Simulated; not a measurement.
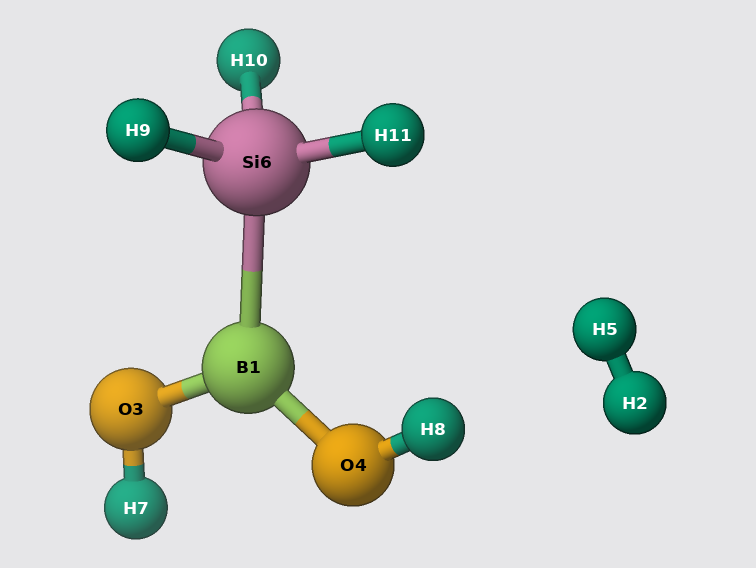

The computed structure is the end point of a PBE0-D4/def2-TZVP optimisation.

List the bonds and their lengths.

```json
{"bond": "B1–O3", "length (Å)": "1.357"}
{"bond": "B1–O4", "length (Å)": "1.365"}
{"bond": "B1–Si6", "length (Å)": "2.037"}
{"bond": "H2–H5", "length (Å)": "0.748"}
{"bond": "O3–H7", "length (Å)": "0.964"}
{"bond": "O4–H8", "length (Å)": "0.960"}
{"bond": "Si6–H9", "length (Å)": "1.488"}
{"bond": "Si6–H10", "length (Å)": "1.488"}
{"bond": "Si6–H11", "length (Å)": "1.493"}
```

A run of the PBE0-D4/def2-TZVP calculation behind this (11 atoms in its input) took 3 min (wall time) on 4 threads of Arm Neoverse V1. The host was shared, and the program was a development build.
